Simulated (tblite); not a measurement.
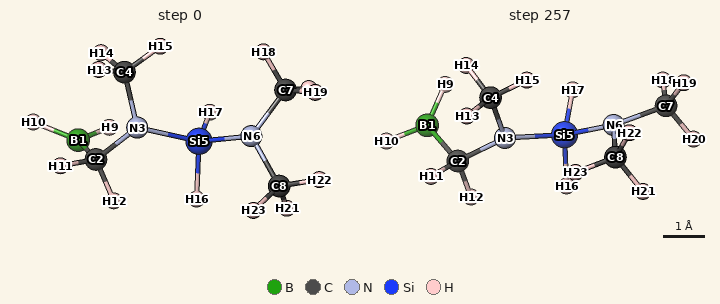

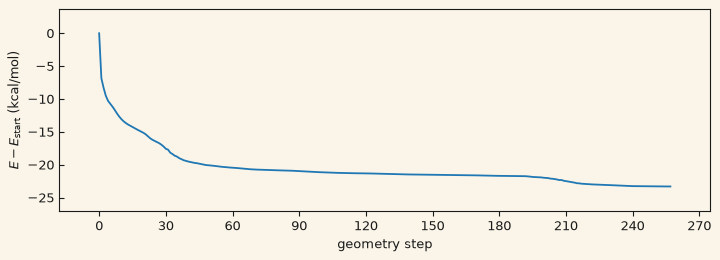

First and last geometry of a relaxation of C₄H₁₅BN₂Si, with the history of the run. The picture is a ball-and-stick view, seen at a tilt.

Level of theory: GFN2-xTB geometry optimisation, gas phase in tblite. 

**What do the curves and the structures tell?**

It converged. The atom that moves furthest after the best rigid fit is H18 (2.09 Å). Largest moves by element: H 2.09 Å, C 1.13 Å, N 0.47 Å, B 0.46 Å, Si 0.43 Å. Some distances before and after: Si5–N6 1.771 → 1.721 Å, B1–H10 1.212 → 1.169 Å, C4–H13 1.138 → 1.096 Å, N3–Si5 1.755 → 1.715 Å. Among the angles between lasting bonds that change: C2–N3–Si5 108.6° → 119.4°, N6–Si5–H16 105.8° → 116.4°, N6–Si5–H17 113.6° → 103.9°. Among other motions, groups turn about Si5–N6 by about 65°, B1–C2 by about 50°, N6–C8 by about 45°. After 257 geometry steps the energy has fallen by 23.3 kcal/mol. Cost: 1.9 s on 1 thread of Arm Neoverse V2, on a shared host.
